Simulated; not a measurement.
# Nudged elastic band of Si₂H₅ClO (part 2 of 2)

Si₂H₅ClO; RKS r2SCAN-D4/def2-SVP. It belongs to a series of runs on one base structure; here: band between the two ends.

Geometry of the input (Å):
```
Si 0.4066  1.5337  0.2650
O  -0.3978  0.1764  -0.2660
Si -0.5571  -1.4543  -0.3588
Cl 1.1235  -2.3692  0.4349
H  0.6799  2.4138  -0.9051
H  1.6902  1.1475  0.9182
H  -0.4548  2.2589  1.2412
H  -1.7315  -1.8944  0.4354
H  -0.6705  -1.8586  -1.7818
```

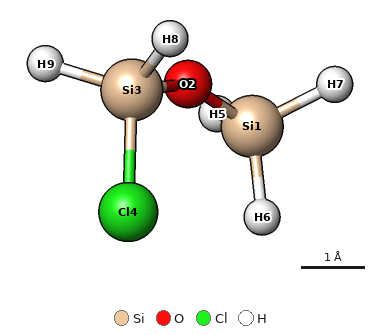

*The starting structure (ball-and-stick view, seen at a tilt; atoms are numbered from 1 in the order of the input).*

**Output, continued**
```
NEB iter  45: max|band force component| = 5.259e-2 eV/Å  barrier→ = 3.3379 eV  barrier← = 0.8699 eV  CI = image 3  Δτ_max = 0.0558 Å  (191 SCF iters)
NEB iter  46: max|band force component| = 7.568e-2 eV/Å  barrier→ = 3.3374 eV  barrier← = 0.8695 eV  CI = image 3  Δτ_max = 0.0281 Å  (199 SCF iters)
NEB iter  47: max|band force component| = 7.457e-2 eV/Å  barrier→ = 3.3374 eV  barrier← = 0.8694 eV  CI = image 3  Δτ_max = 0.0281 Å  (202 SCF iters)
NEB iter  48: max|band force component| = 6.306e-2 eV/Å  barrier→ = 3.3373 eV  barrier← = 0.8694 eV  CI = image 3  Δτ_max = 0.0281 Å  (193 SCF iters)
the calculation of the forces begins
reference -30393.35348133 eV, -1116.9351390841 hartree; 29, 29 occupied and 64, 64 virtual orbitals, 1020 factors
1020 factors; their error is unknown
mean field -30392.52503593 eV, -1116.9046942769 hartree, gradient 1.8e-5 eV, S^2 0.000000; 1 other end points of the search recorded, 0 dependent functions left out
the calculation of the forces begins
reference -30392.52504574 eV, -1116.9046946375 hartree; 29, 29 occupied and 64, 64 virtual orbitals, 1020 factors
NEB iter  49: max|band force component| = 4.473e-2 eV/Å  barrier→ = 3.3372 eV  barrier← = 0.8693 eV  CI = image 3  Δτ_max = 0.0000 Å  (392 SCF iters)
```

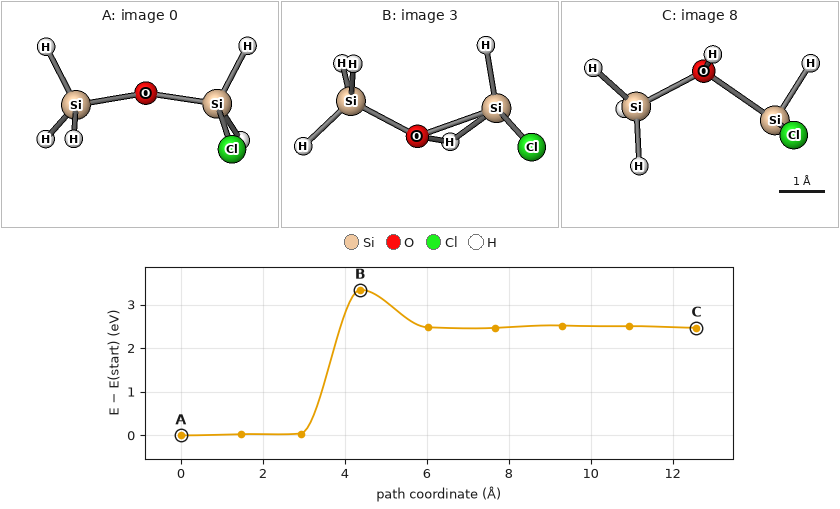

*Images of the last band (counted from 0; ball-and-stick, seen at a tilt) above the energy along the path; the line is a cubic interpolation that uses the forces.*

The highest image is number 3, 3.337 eV above the start and 0.869 eV above the end (the climbing image); the end lies 2.468 eV above the start. The path is 12.58 Å long. The band converged in 49 iterations.

```
Total energy: -30392.57691410 eV, -1116.9066007646 hartree
Atom 0 at     0.362626     1.376025     0.247631 Å, force    -0.000840    -0.002076     0.000635 eV/Å
Atom 1 at     0.068213    -0.248644     0.677015 Å, force     0.004317     0.001312    -0.005870 eV/Å
Atom 2 at    -0.716240    -1.692005    -0.269636 Å, force     0.000210     0.000787     0.002281 eV/Å
Atom 3 at     0.836509    -3.074034    -0.475499 Å, force    -0.001948     0.001021    -0.000648 eV/Å
Atom 4 at     1.075535     1.352779    -1.059248 Å, force     0.001565     0.000556     0.000950 eV/Å
Atom 5 at     1.184111     2.011853     1.311048 Å, force    -0.001718     0.000298     0.001274 eV/Å
Atom 6 at    -0.940332     2.087428     0.117185 Å, force    -0.000334    -0.000093    -0.001799 eV/Å
Atom 7 at    -0.974165    -0.769126     1.085903 Å, force    -0.001084    -0.001552     0.003441 eV/Å
Atom 8 at    -0.807757    -1.090576    -1.651400 Å, force    -0.000169    -0.000253    -0.000264 eV/Å
Dipole moment:    -0.117209     0.552287     0.036365 e Å
this run last wrote the band of iteration 49 to [file]
```

**The last band as extended XYZ (Å, eV, eV/Å)**
```
9
Properties=species:S:1:pos:R:3:forces:R:3 image=0 energy=-30395.91414
Si    0.4066    1.5337    0.2650   -0.0024   0.0082  -0.0017
O    -0.3978    0.1764   -0.2660    0.0005  -0.0052   0.0030
Si   -0.5571   -1.4543   -0.3588   -0.0079   0.0050  -0.0078
Cl    1.1235   -2.3692    0.4349    0.0044  -0.0015   0.0031
H     0.6799    2.4138   -0.9051    0.0015   0.0012   0.0024
H     1.6902    1.1475    0.9182   -0.0009  -0.0051  -0.0020
H    -0.4548    2.2589    1.2412    0.0004  -0.0015  -0.0001
H    -1.7315   -1.8944    0.4354    0.0033   0.0018   0.0005
H    -0.6705   -1.8586   -1.7818    0.0012  -0.0029   0.0025
9
Properties=species:S:1:pos:R:3:forces:R:3 image=1 energy=-30395.88538
Si    0.4264    1.5712    0.2562    0.0148  -0.0018   0.0066
O     0.1764    0.0187   -0.2745   -0.0302   0.0141  -0.0239
Si   -0.4774   -1.4835   -0.3154    0.0118  -0.0117   0.0029
Cl    1.0132   -2.8890   -0.0435   -0.0002   0.0018   0.0095
H     0.8772    2.3977   -0.8969   -0.0010   0.0072   0.0023
H     1.4689    1.5841    1.3211    0.0020  -0.0059  -0.0003
H    -0.8459    2.1289    0.8027    0.0019  -0.0003   0.0058
H    -1.4663   -1.6547    0.7815   -0.0022   0.0041  -0.0006
H    -1.0841   -1.7198   -1.6483    0.0030  -0.0074  -0.0021
9
Properties=species:S:1:pos:R:3:forces:R:3 image=2 energy=-30395.87125
Si    0.4749    1.5167    0.2356    0.0156   0.0118  -0.0073
O     0.2568   -0.1197    0.4506    0.0144   0.0211  -0.0162
Si   -0.5046   -1.4472   -0.1523    0.0147   0.0235   0.0158
Cl    0.8688   -2.9540   -0.4784   -0.0008   0.0089   0.0236
H     1.1161    1.7715   -1.0866    0.0129   0.0333  -0.0045
H     1.3414    2.0185    1.3342    0.0130   0.0068  -0.0044
H    -0.8478    2.2081    0.2812    0.0128   0.0180  -0.0013
H    -1.4810   -1.9061    0.8620   -0.0536  -0.1099  -0.0296
H    -1.1362   -1.1340   -1.4633   -0.0291  -0.0135   0.0239
9
Properties=species:S:1:pos:R:3:forces:R:3 image=3 energy=-30392.57690
Si    0.3626    1.3760    0.2476   -0.0008  -0.0021   0.0006
O     0.0682   -0.2486    0.6770    0.0043   0.0013  -0.0059
Si   -0.7162   -1.6920   -0.2696    0.0002   0.0008   0.0023
Cl    0.8365   -3.0740   -0.4755   -0.0019   0.0010  -0.0006
H     1.0755    1.3528   -1.0592    0.0016   0.0006   0.0009
H     1.1841    2.0119    1.3110   -0.0017   0.0003   0.0013
H    -0.9403    2.0874    0.1172   -0.0003  -0.0001  -0.0018
H    -0.9742   -0.7691    1.0859   -0.0011  -0.0016   0.0034
H    -0.8078   -1.0906   -1.6514   -0.0002  -0.0003  -0.0003
9
Properties=species:S:1:pos:R:3:forces:R:3 image=4 energy=-30393.43624
Si    0.3824    1.1386    0.2465   -0.0021   0.0016   0.0081
O    -0.7615   -0.1439    0.4653   -0.0390  -0.0410  -0.0452
Si   -0.8933   -1.8555   -0.6210    0.0174   0.0083  -0.0206
Cl    1.1593   -2.3748   -0.1861    0.0215   0.0074   0.0135
H     1.2877    0.7011   -0.8337   -0.0023  -0.0120   0.0037
H     1.0759    1.3453    1.5465   -0.0017  -0.0142  -0.0015
H    -0.3944    2.3529   -0.1185    0.0069   0.0030   0.0000
H    -1.2145   -0.2349    1.3155    0.0165   0.0452   0.0501
H    -0.5531   -0.9749   -1.8314   -0.0173   0.0018  -0.0080
9
Properties=species:S:1:pos:R:3:forces:R:3 image=5 energy=-30393.45000
Si    0.4327    1.1002    0.3015    0.0150  -0.0013  -0.0097
O    -0.8731   -0.0288    0.0865    0.0016   0.0217   0.0018
Si   -0.7554   -2.0094   -0.3460   -0.0138   0.0035  -0.0235
Cl    1.3405   -1.9732    0.2277    0.0151  -0.0097   0.0316
H     1.2670    1.0533   -0.9175   -0.0049  -0.0100  -0.0005
H     1.1741    0.8333    1.5551   -0.0026   0.0064  -0.0044
H    -0.2963    2.3963    0.4152   -0.0011   0.0018  -0.0106
H    -1.7280    0.2229    0.4660   -0.0111  -0.0269   0.0320
H    -0.4731   -1.6410   -1.8056    0.0019   0.0146  -0.0167
9
Properties=species:S:1:pos:R:3:forces:R:3 image=6 energy=-30393.39536
Si    0.3927    1.1901    0.3541   -0.0144  -0.0088  -0.0039
O    -0.8224   -0.0032    0.0251    0.0283   0.0066  -0.0044
Si   -0.5722   -2.0382    0.2590    0.0005   0.0028  -0.0190
Cl    1.5577   -1.8196   -0.1138   -0.0115  -0.0090   0.0024
H     1.4131    1.2419   -0.7187   -0.0040   0.0154   0.0015
H     0.9364    0.8423    1.6837    0.0043   0.0042  -0.0010
H    -0.3741    2.4673    0.3837   -0.0112  -0.0036   0.0108
H    -1.4717    0.2097   -0.6629    0.0224   0.0011  -0.0104
H    -0.9710   -2.1366   -1.2272   -0.0145  -0.0088   0.0241
9
Properties=species:S:1:pos:R:3:forces:R:3 image=7 energy=-30393.40957
Si    0.2970    1.3241    0.3565    0.0005  -0.0022  -0.0033
O    -0.6362    0.0336   -0.3313   -0.0032   0.0024   0.0078
Si   -0.6095   -1.7998    0.5785   -0.0003  -0.0010  -0.0041
Cl    1.3700   -2.1443   -0.2453    0.0016   0.0003   0.0006
H     1.3112    1.7088   -0.6585    0.0016  -0.0030   0.0006
H     0.8885    0.7890    1.6029   -0.0009   0.0012   0.0010
H    -0.6392    2.4455    0.6223    0.0011   0.0005  -0.0029
H    -0.5256   -0.0937   -1.2883   -0.0035   0.0030   0.0013
H    -1.3676   -2.3095   -0.6539    0.0031  -0.0012  -0.0009
9
Properties=species:S:1:pos:R:3:forces:R:3 image=8 energy=-30393.44621
Si    0.2759    1.3792    0.2931   -0.0030  -0.0011  -0.0001
O    -0.3466   -0.0044   -0.5439    0.0079  -0.0121  -0.0056
Si   -0.7385   -1.6075    0.6466    0.0022  -0.0008   0.0037
Cl    1.0875   -2.5186   -0.0873   -0.0069   0.0049   0.0035
H     0.7378    2.2991   -0.7811    0.0004  -0.0024  -0.0025
H     1.3987    0.9709    1.1729    0.0032  -0.0021  -0.0014
H    -0.8700    1.9331    1.0474   -0.0017  -0.0012   0.0012
H     0.1725   -0.3320   -1.3023   -0.0027   0.0158   0.0030
H    -1.6288   -2.1661   -0.4624    0.0006  -0.0010  -0.0019
```

**Results in brief**

| quantity | value |
| --- | --- |
| outcome | converged |
| highest image above the start | 3.337 eV |
| highest image above the end | 0.869 eV |
| wall time | 16 min (CPU time 30 min) |
| peak memory | 0.18 GiB |

**Notes**

Whether the highest image is a saddle point, and of what order, was not checked.

Hardware: 2 threads of AMD EPYC 7R43 (Zen 3). The host was shared with other jobs. The program was a development build.
